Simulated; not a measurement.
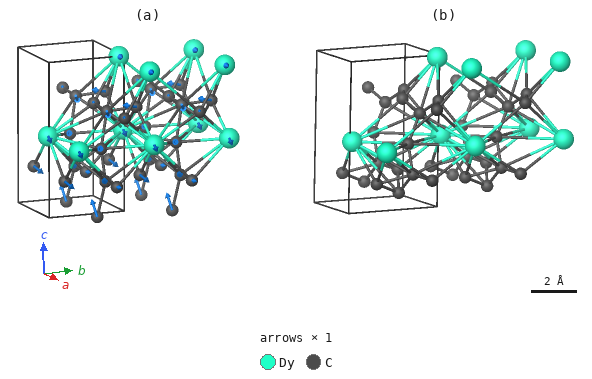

The structure of solid DyC$_{4}$ (a generated structure, set up in P1) (coarse preliminary run) before (left) and after (right) a relaxation, at one scale. The blue arrows give the displacements (the part carried along by the change of the cell is left out), at their true length.

A ball-and-stick model of the cell of the calculation, repeated 2 × 2 × 1 with one cell outlined, seen slightly off an axis.

All numbers below come from an electronic-structure code, DFT PBE, scalar-relativistic, plane waves, PAW; 4f electrons in the core of a trivalent norm-conserving potential. Settings: plane-wave cutoff 630 eV; k-point mesh 6 × 6 × 4; occupations gaussian; smearing width 0.2 eV; no spin polarisation; cell and atoms relaxed; force threshold 0.025 eV/Å; at most 60 steps.

Q: What changed between the two?

A: The run was cut off at its time limit before the relaxation converged, so the last structure is only a point on the way. The energy falls by 1400 meV per atom in 7 geometry steps. Largest force component: 5.6 eV/Å at the start, 2.1 eV/Å at the end. Pressure: 14.82 GPa at the start and −1.26 GPa at the end. A C atom moves most relative to the cell: 0.86 Å along [−3 −1 3]. Largest moves by element: C 0.86 Å, Dy 0.40 Å. The drawn cell changes as follows: a 3.681 → 3.675 Å (−0.1 %), b 3.720 → 4.298 Å (+15.5 %), c 7.165 → 7.079 Å (−1.2 %), β 90.1° → 84.6°, γ 91.9° → 86.6°; the volume changes by +13.3 %. Among the contacts that change: C–Dy 4.279 → 3.120 Å, C–Dy 2.553 → 3.604 Å, C–C 2.504 → 1.491 Å, C–C 1.891 → 2.864 Å. New bonds form, among them: C–C (2.00 → 1.36 Å), C–C (2.41 → 1.51 Å), C–C (2.50 → 1.49 Å). Bonds break, among them: C–Dy (2.55 → 3.60 Å). Among the angles between lasting bonds that change: Dy–C–C 105.3° → 165.9°, Dy–C–C 69.9° → 122.0°, Dy–C–Dy 166.5° → 126.4°. The space group stays P1 (No. 1).

The PBE cell relaxation behind this (10 atoms in its input) was stopped at its time limit after 9.6 min of wall time on one thread of Arm Neoverse V1, with a peak memory of 0.64 GiB. The command was `dft run input.yaml --threads 1 --pin off --max-ram 2560MiB --backend cpu --events-out ev --progress --plain --runs-dir out`. The host was shared, so the time is rough. The program was a development build.
